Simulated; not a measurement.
# Li on the Mo(110) surface

Li atoms on one face of a Mo(110) slab of four planes, one for every four atoms of the outermost plane. The atoms were relaxed with PBEsol. Deeper planes are drawn paler.

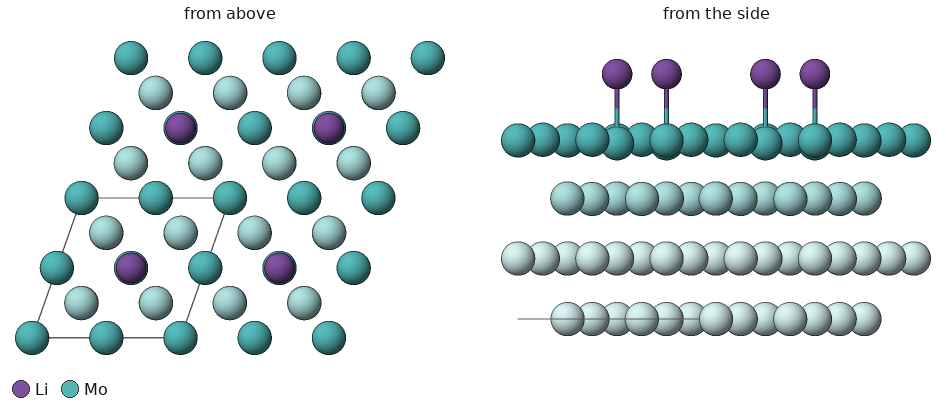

Each Li sits on top of one atom, 2.45 Å above the outermost plane of Mo, with Li–Mo distances of 2.54 Å. Whether another site would be lower in energy isn't told by this run.

Measured cost: 4 min on 4 threads of Intel Xeon Platinum 8259CL at 2.50GHz (Skylake/Cascade Lake), shared host (relaxation of atoms and DOS, PBEsol, LiMo16, 17 atoms, k-mesh 6×6×1, cutoff 420 eV).
